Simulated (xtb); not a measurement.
**C2H7NSSi (SMILES C=N[SiH2]SC): GFN2-xTB**

Aim: the vertical singlet–triplet gap of C2H7NSSi at GFN2-xTB, from 2 runs. 

Program for the calculation: xtb 6.7.1.

18 further runs of the same task are left out: 18 set aside as unsound or not needed.

### Step 1. The system as given

C2H7NSSi: 12 atoms, total charge 0, spin state singlet. SMILES: `C=N[SiH2]SC`. The coordinates come from a GFN2-xTB relaxation. This is one conformer, not always the lowest.

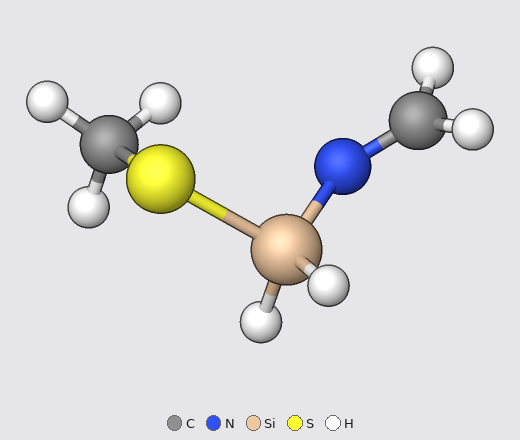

Viewed from a chosen angle; carbon grey, nitrogen blue, silicon light orange, sulfur yellow, hydrogen white.

### Step 2. Energy and gradient at GFN2-xTB

.CHRG reads:

```
0
```

.UHF reads:

```
0
```

start.xyz reads:

```xyz
12

C     -1.68446000     0.27849000     1.66789000
N     -0.61241000     0.03699000     1.07566000
Si     0.06493000    -1.28150000     0.21070000
S      0.25024000    -0.54624000    -1.80067000
C      1.25398000     0.94336000    -1.50857000
H     -2.49419000    -0.44066000     1.81199000
H     -1.84642000     1.26898000     2.08706000
H      1.38815000    -1.40823000     0.80482000
H     -0.65237000    -2.53665000     0.04441000
H      1.33907000     1.45748000    -2.46019000
H      0.75605000     1.57559000    -0.78134000
H      2.23744000     0.65240000    -1.15174000
```

Command:

```bash
$ xtb start.xyz --grad --gfn2 -P 1 | tee out.txt
```

The log of the run:

```text
* xtb version 6.7.1
[...]
          :  # basis functions                  39          :
[...]
          :  # electrons                        30          :
[...]
          :  Hamiltonian                  GFN2-xTB          :
[...]
          :  net charge                          0          :
          :  unpaired electrons                  0          :
[...]
   *** convergence criteria satisfied after 14 iterations ***
[...]
         ::                     SUMMARY                     ::
         :::::::::::::::::::::::::::::::::::::::::::::::::::::
         :: total energy             -15.749768362267 Eh    ::
         :: gradient norm              0.000308367778 Eh/a0 ::
         :: HOMO-LUMO gap              2.003738248289 eV    ::
         ::.................................................::
         :: SCC energy               -15.936906194376 Eh    ::
         :: -> isotropic ES            0.026895671204 Eh    ::
         :: -> anisotropic ES          0.002142989967 Eh    ::
         :: -> anisotropic XC          0.013272680223 Eh    ::
         :: -> dispersion             -0.008126038168 Eh    ::
         :: repulsion energy           0.187137832109 Eh    ::
         :: add. restraining           0.000000000000 Eh    ::
         :: total charge              -0.000000000000 e     ::
         :::::::::::::::::::::::::::::::::::::::::::::::::::::
[...]
        15        2.0000           -0.3562249              -9.6934 (HOMO)
        16                         -0.2825889              -7.6896 (LUMO)
[...]
     #   Z          covCN         q      C6AA      α(0)
     1   6 C        2.803     0.055    26.742     8.472
     2   7 N        1.731    -0.257    27.460     7.753
     3  14 Si       3.580     0.503    98.325    19.064
     4  16 S        1.845    -0.351   156.390    21.048
     5   6 C        3.746    -0.041    21.384     6.596
     6   1 H        0.924     0.028     2.613     2.528
     7   1 H        0.925     0.058     2.220     2.330
     8   1 H        0.920    -0.074     4.723     3.399
     9   1 H        0.920    -0.073     4.702     3.391
    10   1 H        0.925     0.058     2.228     2.334
    11   1 H        0.925     0.051     2.308     2.376
    12   1 H        0.925     0.042     2.422     2.434
[...]
molecular dipole:
                 x           y           z       tot (Debye)
 q only:       -0.124       0.104       0.938
   full:       -0.229       0.216       1.200       3.155
molecular quadrupole (traceless):
[...]
          | TOTAL ENERGY              -15.749768362267 Eh   |
          | GRADIENT NORM               0.000308367778 Eh/α |
          | HOMO-LUMO GAP               2.003738248289 eV   |
           -------------------------------------------------
[...]
```

Standard error:

```text
normal termination of xtb
```

It took 0.034 s on 1 thread of Intel Xeon Platinum 8488C (Sapphire Rapids), shared host.

### Step 3. The triplet at the same level

.CHRG is that of step 2.

.UHF reads:

```
2
```

mol.coord reads:

```
$coord
     -3.183168067887      0.526269828447      3.151855306002  c
     -1.157287175982      0.069900969350      2.032702803215  n
      0.122699917272     -2.421684028708      0.398165294459  si
      0.472885065426     -1.032243998316     -3.402773140830  s
      2.369678765758      1.782692036927     -2.850784139827  c
     -4.713336002780     -0.832726714078      3.424164840561  h
     -3.489228111032      2.398024657628      3.943971805661  h
      2.623223319899     -2.661169020482      1.520889379621  h
     -1.232800631922     -4.793573774032      0.083922737195  h
      2.530475561703      2.754238032120     -4.649085314543  h
      1.428727436523      2.977433584699     -1.476518610215  h
      4.228148820283      1.232857323706     -2.176473166776  h
$end
```

Command:

```bash
$ xtb mol.coord --grad | tee out.txt
```

The log of the run:

```text
* xtb version 6.7.1
[...]
          :  # basis functions                  39          :
[...]
          :  # electrons                        30          :
[...]
          :  Hamiltonian                  GFN2-xTB          :
[...]
          :  net charge                          0          :
          :  unpaired electrons                  2          :
[...]
   *** convergence criteria satisfied after 18 iterations ***
[...]
         ::                     SUMMARY                     ::
         :::::::::::::::::::::::::::::::::::::::::::::::::::::
         :: total energy             -15.635697180566 Eh    ::
         :: gradient norm              0.146106551290 Eh/a0 ::
         :: HOMO-LUMO gap              1.059086377511 eV    ::
         ::.................................................::
         :: SCC energy               -15.822835012670 Eh    ::
         :: -> isotropic ES            0.022077236760 Eh    ::
         :: -> anisotropic ES          0.003825771051 Eh    ::
         :: -> anisotropic XC          0.004205316376 Eh    ::
         :: -> dispersion             -0.008069047375 Eh    ::
         :: repulsion energy           0.187137832104 Eh    ::
         :: add. restraining           0.000000000000 Eh    ::
         :: total charge               0.000000000001 e     ::
         :::::::::::::::::::::::::::::::::::::::::::::::::::::
[...]
        16        1.0000           -0.2365418              -6.4366 (HOMO)
        17                         -0.1976211              -5.3775 (LUMO)
[...]
     #   Z          covCN         q      C6AA      α(0)
     1   6 c        2.803    -0.080    29.976     8.970
     2   7 n        1.731    -0.229    26.766     7.655
     3  14 si       3.580     0.469    99.187    19.147
     4  16 s        1.845    -0.252   151.869    20.742
     5   6 c        3.746    -0.053    21.602     6.630
     6   1 h        0.924     0.046     2.372     2.409
     7   1 h        0.925     0.062     2.176     2.307
     8   1 h        0.920    -0.077     4.810     3.430
     9   1 h        0.920    -0.066     4.519     3.325
    10   1 h        0.925     0.063     2.168     2.302
    11   1 h        0.925     0.064     2.152     2.294
    12   1 h        0.925     0.053     2.279     2.361
[...]
molecular dipole:
                 x           y           z       tot (Debye)
 q only:        0.254       0.034       0.258
   full:        0.225       0.090       0.276       0.934
molecular quadrupole (traceless):
[...]
          | TOTAL ENERGY              -15.635697180566 Eh   |
          | GRADIENT NORM               0.146106551290 Eh/α |
          | HOMO-LUMO GAP               1.059086377511 eV   |
           -------------------------------------------------
[...]
```

Standard error:

```text
normal termination of xtb
```

It took 0.038 s on 1 thread of Intel Xeon Platinum 8488C (Sapphire Rapids), shared host.

### Step 4. Outcome

Level: GFN2-xTB.

| quantity | value |
| --- | --- |
| singlet: total energy | -15.74977 Eh |
| singlet: dipole moment | 3.15 D |
| singlet: HOMO energy | -9.69 eV |
| singlet: LUMO energy | -7.69 eV |
| singlet: HOMO–LUMO gap | 2.00 eV |
| singlet: dispersion energy | -21.33 kJ/mol |
| singlet: largest force on an atom | 0.010 eV/Å |
| singlet: mean polarisability (D4 model) | 81.7 bohr³ |
| triplet: total energy | -15.63570 Eh |
| triplet: dipole moment | 0.93 D |
| triplet: HOMO energy (partly filled) | -6.44 eV |
| triplet: LUMO energy | -5.38 eV |
| triplet: dispersion energy | -21.19 kJ/mol |
| triplet: largest force on an atom | 5.229 eV/Å |
| triplet: mean polarisability (D4 model) | 81.6 bohr³ |
| vertical energy of the triplet above the singlet | 3.104 eV |

The method runs without spin polarisation, so open shells lack the exchange term that lowers high spin: such gaps come out too high and can have the wrong sign. At this shape the triplet lies 3.10 eV (299 kJ/mol) above the singlet. Mulliken charges (triplet) run from -0.25 on S4 to +0.47 on Si3.
